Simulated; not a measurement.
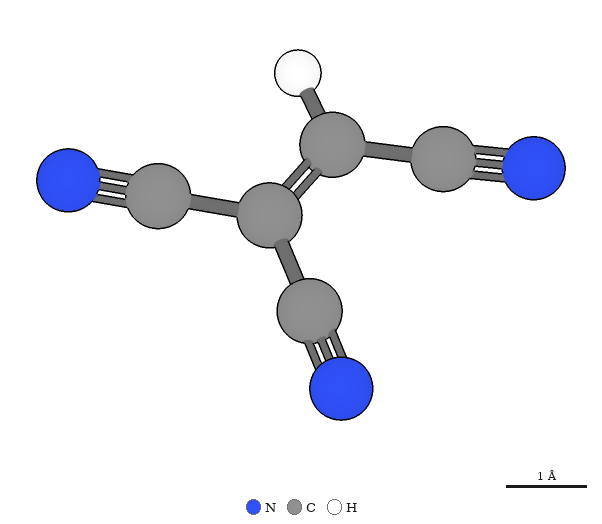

The picture shows a molecular structure as a ball-and-stick model. Multiple sticks mark multiple bonds (one Kekulé form).

Count the atoms of each element.

C5HN3, 9 atoms: 5 carbon, 1 hydrogen and 3 nitrogen.

How many sets of symmetry-equivalent atoms are there?

9: 1 N, 1 C, 1 C, 1 C, 1 C, 1 N, 1 C, 1 N, 1 H.

Does it have rings?

It has no ring.

Name functional groups in it.

Among them: nitrile, alkene.

More results for the same structure follow; atom numbers are the same in all pictures, views and colours differ. The computed structure is the end point of a PBE0-D4/def2-TZVP optimisation.

## Geometry

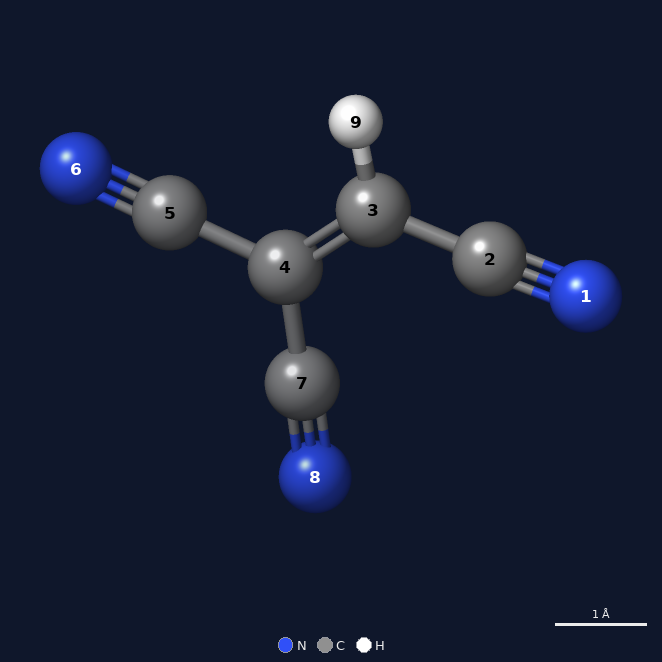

Atoms carry their numbers in the input.

What are the angles N1–C2–C3, C2–C3–C4, C2–C3–H9, C4–C3–H9, C3–C4–C5, C3–C4–C7, C5–C4–C7, C4–C5–N6, C4–C7–N8?

| angle | degrees |
| --- | --- |
| N1–C2–C3 | 178.2 |
| C2–C3–C4 | 123.1 |
| C2–C3–H9 | 117.3 |
| C4–C3–H9 | 119.6 |
| C3–C4–C5 | 120.3 |
| C3–C4–C7 | 122.6 |
| C5–C4–C7 | 117.1 |
| C4–C5–N6 | 179.8 |
| C4–C7–N8 | 179.5 |

## Dipole moment

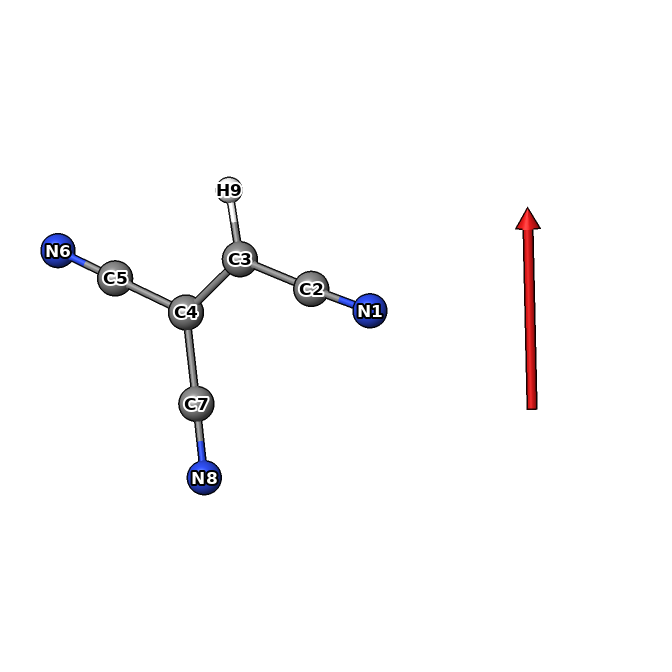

The arrow beside the molecule shows the direction of the dipole moment, from the negative to the positive end (its length means nothing). Method: RKS r2SCAN-D4/def2-TZVPP.

Estimate the dipole moment.

2.93 D; it points from the side of N8 to the side of H9 (the outermost atoms at the two ends).

## Electronic properties

Method: RKS revPBE-D4/def2-TZVPP.

Computed properties:

- HOMO energy (Kohn–Sham orbital): −8.17 eV
- LUMO energy (Kohn–Sham orbital): −4.85 eV
- HOMO–LUMO gap: 3.32 eV
- dispersion correction: −71.7 kJ/mol

## Charges

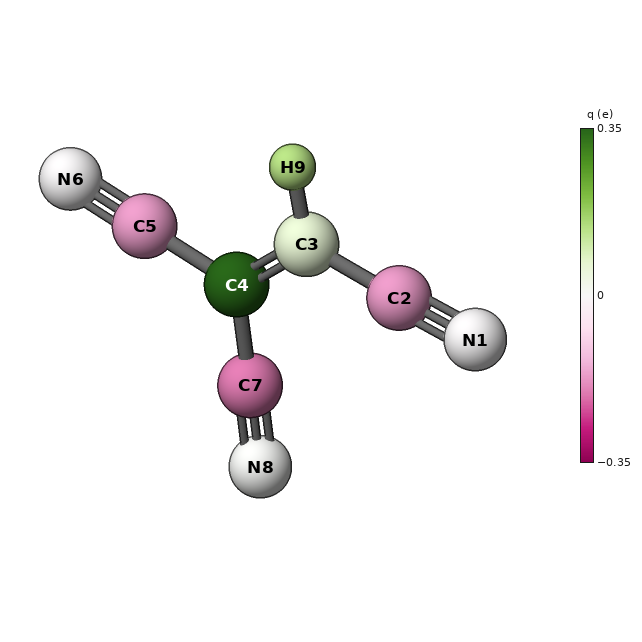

Atoms are coloured by their Mulliken charges. Properties computed with RKS r2SCAN-D4/def2-TZVPP.

Which atom carries the highest charge (most positive or least negative)?

C4 (0.35 e).

And the lowest?

C7 (−0.20 e).

Give the Mulliken charges atom by atom.

```tsv
atom	value (e)
N1	0.00
C2	−0.17
C3	0.06
C4	0.35
C5	−0.17
N6	0.00
C7	−0.20
N8	0.00
H9	0.14
```

Mulliken values depend strongly on the basis set and can even reverse the polarity of a bond.

Wall time of the runs with 9 atoms in the input: revPBE-D4/def2-TZVPP single point, 2.3 s; r2SCAN-D4/def2-TZVPP single point, 5 s; PBE0-D4/def2-TZVP relaxation, 31 s. They ran on 4 threads of Arm Neoverse V1. Launch command: `dft run in.yaml --threads 4 --pin off --events-out ev --progress --plain --max-ram 10444MiB`. Each time covers all that its run computed. The hosts were shared with other jobs. The program was a development build.
